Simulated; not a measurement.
## A ladder of methods for [AlH4]− (SMILES [H][Al-]([H])([H])[H])

[AlH4]−: 5 atoms, total charge -1, spin state singlet. As SMILES, `[H][Al-]([H])([H])[H]`. The shape comes from GFN2-xTB, which is rough for such elements, and wasn't checked as a minimum.

```csv
atom,x (Å),y (Å),z (Å)
Al,-0.0014,-0.0011,0.0000
H,0.0129,-0.0193,1.6271
H,1.5300,0.0130,-0.5529
H,-0.7739,1.3341,-0.5201
H,-0.7675,-1.3267,-0.5541
```

Quantity: the energy change with the Al1–H2 bond stretched from 1.627 to 2.441 Å, in eV. The values are calculated.

| level | kind | program | value (eV) | less FCI/6-31G | CPU time (all runs) |
| --- | --- | --- | --- | --- | --- |
| revPBE/6-31G (restricted) | GGA | unnamed code | 1.06 | +0.03 | 1.9 s |
| r2SCAN0/6-31G (restricted) | hybrid meta-GGA | unnamed code | 1.24 | +0.21 | 4.4 s |
| CAM-B3LYP/6-31G (restricted) | range-separated hybrid | unnamed code | 1.24 | +0.21 | 2.5 s |
| HSE06/6-31G (restricted) | range-separated hybrid | unnamed code | 1.19 | +0.16 | 2.5 s |
| RPA@PBE/6-31G (restricted) | RPA | unnamed code | 0.98 | -0.05 | 2.8 s |
| BCCD(T)/6-31G (restricted) | coupled cluster or CI | unnamed code | 1.04 | +0.01 | 0.53 s |
| CCSDT(Q)/6-31G (restricted) | coupled cluster or CI | unnamed code | 1.03 | 0.00 | 0.88 s |
| FCI/3-21G | exact in the basis | unnamed code | 1.10 | +0.07 | 21 s |
| FCI/6-31G | exact in the basis | unnamed code | 1.03 | 0.00 | 21 s |

FCI/6-31G is exact within its basis and frozen core, so for wave-function methods in that basis the difference is their error; functionals converge differently with the basis, so for them it is only a difference. Sets without diffuse functions describe the anion poorly. The first shape isn't each level's own minimum. The values span 0.98 to 1.24 eV. All rows use very small basis sets, so none should be taken for the real molecule's value. CPU times are rough (shared hosts): they show what a rung costs within a factor of a few.

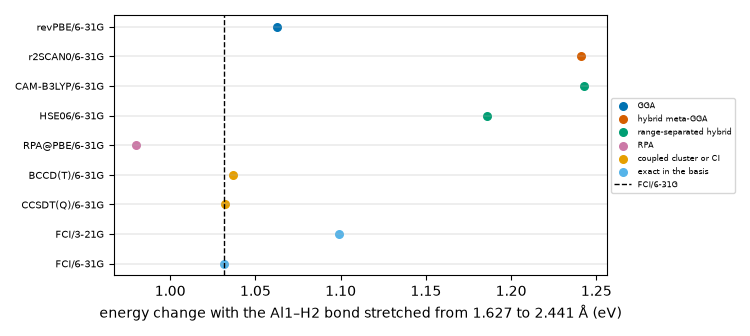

The values of the table, level by level.
